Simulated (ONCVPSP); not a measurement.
## Pseudopotential generation, with input and output: Se

System: selenium (Se, Z = 34), core [Ar] 3d10, reference valence 4s1.75 4p4.25, valence charge 6.
Method: ONCV potential, PBE, fully relativistic, made with ONCVPSP 4.0.1.

What the run reported:

- outcome: ended with an error
- hardware: 1 CPU thread, shared host

Diagnosis:

The generator stopped with the message “ERROR pspot: first pseudo wave function has node, program will stop”. In words: the optimised pseudo-wave of the first projector has a node, so the radial equation cannot be inverted for a potential. It was at work on the s channel when it stopped.

Input:
```
# ATOM AND REFERENCE CONFIGURATION
# atsym  z   nc   nv     iexc    psfile
  Se 34.00    6    2        4      upf
#
#   n    l    f
    1    0    2.00
    2    0    2.00
    2    1    6.00
    3    0    2.00
    3    1    6.00
    3    2   10.00
    4    0    1.75
    4    1    4.25
#
# PSEUDOPOTENTIAL AND OPTIMIZATION
# lmax
    2
#
#   l,   rc,      ep,       ncon, nbas, qcut
    0    1.50    0.00    4    8    5.30
    1    1.95    0.00    4    8    3.90
    2    1.45    0.13    5    8    6.90
#
# LOCAL POTENTIAL
# lloc, lpopt,  rc(5),   dvloc0
    4    5    1.00    0.00
#
# VANDERBILT-KLEINMAN-BYLANDER PROJECTORs
# l, nproj, debl
    0    2    1.40
    1    2    2.30
    2    1    1.90
#
# MODEL CORE CHARGE
# icmod, fcfact, rcfact
    1    0.55    0.00
#
# LOG DERIVATIVE ANALYSIS
# epsh1, epsh2, depsh
   -2.00    5.00    0.02
#
# OUTPUT GRID
# rlmax, drl
    6.00    0.01
#
# TEST CONFIGURATIONS
# ncnf
    4
# nvcnf
#   n    l    f
    2
    4    0    2.00
    4    1    4.00
#
    2
    4    0    2.00
    4    1    3.00
#
    2
    4    0    2.00
    4    1    2.00
#
    2
    4    0    2.00
    4    1    3.50
#
```

Launched with:
```bash
oncvpspr.x < Se.dat > Se.out
```

The program's output (extracts):
```
ONCVPSP  (Optimized Norm-Conservinng Vanderbilt PSeudopotential)
relativistic version 4.0.1

#   n    l    f        energy (Ha)
    1    0    2.00    -4.5941830D+02
    2    0    2.00    -5.9051452D+01
    2    1    6.00    -5.1440358D+01    -5.2975024D+01
    3    0    2.00    -7.8586910D+00
    3    1    6.00    -5.5650987D+00    -5.7809238D+00
    3    2   10.00    -1.9532038D+00    -1.9860887D+00
    4    0    1.75    -6.4291313D-01
    4    1    4.25    -2.4054961D-01    -2.5451817D-01

Reference configufation results
  iterations    24
  all-electron total energy (Ha)   -2.43001188D+03

Begin loop to  construct optimized pseudo wave functions
and semi-local pseudopoentials for all angular momenta

   Wellstate for l =  0  n =  5 kap= -1
     eigenvalue =   0.7571
     asymptotic potential =   1.2571
     half-point radius =  3.2672

Calculating optimized projector #   1

 for l=   0

    Fraction of norm inside rc  0.359849
    Optimizing pswf for qcut=   5.30 a_B^-1,  ecut=  14.06 Ha
    Residual kinetic energy error=  1.50D-04 Ha
 ERROR pspot:  first pseudo wave function has node,          program will stop
 ERROR pspot: try changing psp parameters for this l
```

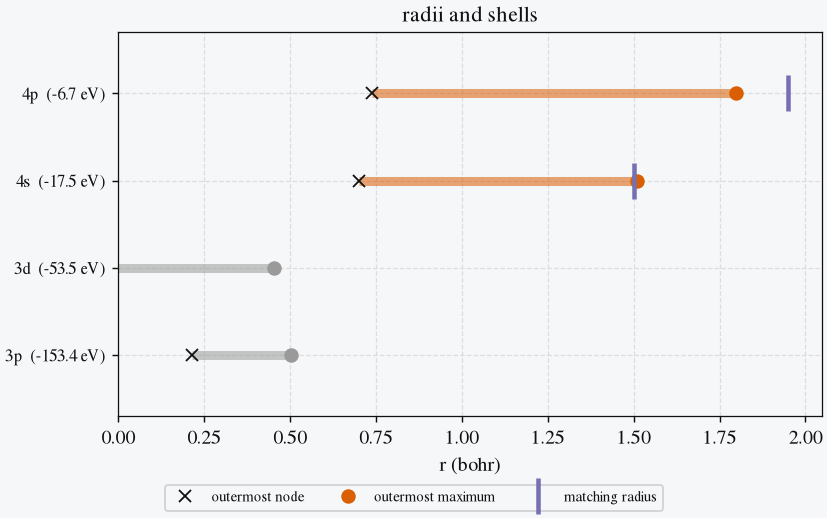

**Figure 1.** Outer shells of the all-electron reference atom: each bar runs from the outermost node (or the nucleus) to the outermost maximum of u(r); the tick is the radius chosen for the pseudo-wave. Shells without a tick have no pseudo-wave of their own. Levels, nodes and maxima are from ld1.x, scalar-relativistic.

- Radii against the shells: 4s: 1.50 bohr, between node and maximum; 4p: 1.95 bohr, outside the maximum.

Cost: the ONCVPSP run behind this lasted 0.2 s of wall time on one thread (processor not recorded).
